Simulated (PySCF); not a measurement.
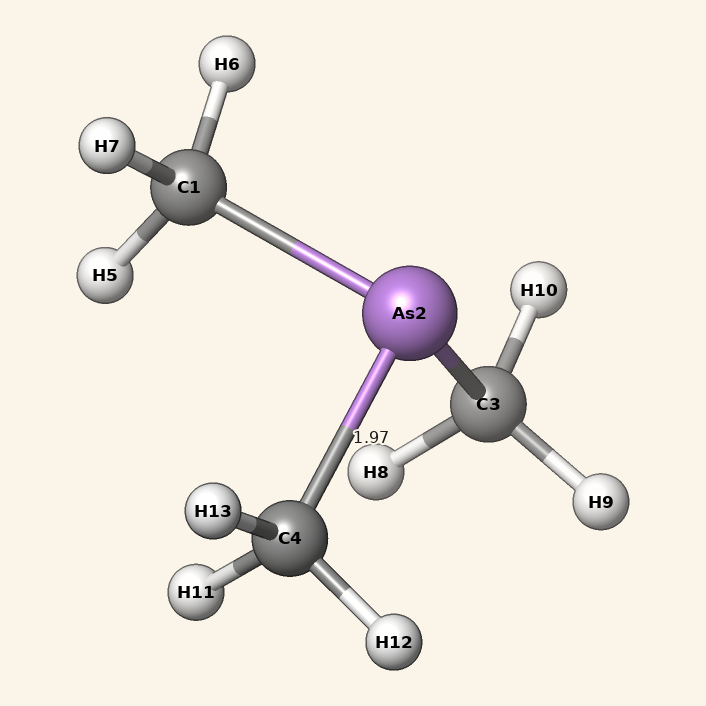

Bond lengths are marked in Å; every bond is drawn as one stick. Computed geometry: PBE0-D3(BJ)/def2-SVP optimisation. No frequency run is at hand to confirm it as a minimum.

Q: Assign a bond order to each marked bond.

A: As2–C4 single.

Q: Write the SMILES.

A: C[As](C)C

The PBE0-D3(BJ)/def2-SVP geometry optimisation behind this (13 atoms in its input) took 18 s of wall time on one thread (processor not recorded).
